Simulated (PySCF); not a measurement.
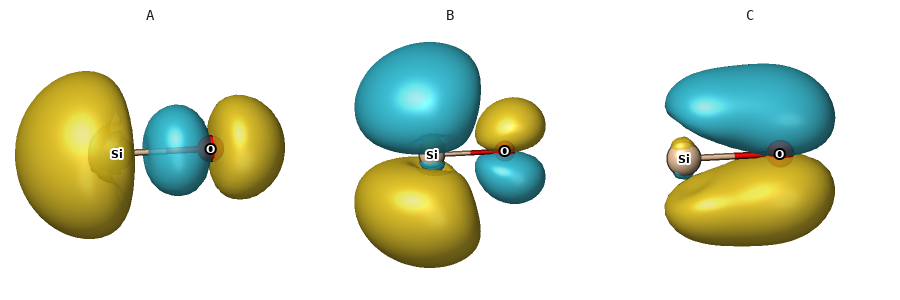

Figure 1: SiO. Three frontier orbitals, each drawn at the value that holds 80 % of its norm (yellow and cyan are the two phases), in no order; of a degenerate pair one member is drawn.

Level of theory: PySCF, PBE0/def2-SVP, non-relativistic Hamiltonian with scalar-relativistic core potentials where named, at a bond length of 1.524 Å.

Label each orbital by symmetry, say whether it is occupied, and order them by energy.

Answer. Orbital C: π, occupied, −9.34 eV; mainly on O (75 %).
Orbital A: σ, occupied, −8.68 eV; shared between the atoms (Si 60 %, O 40 %).
Orbital B: π, empty, −1.73 eV; mainly on Si (85 %).
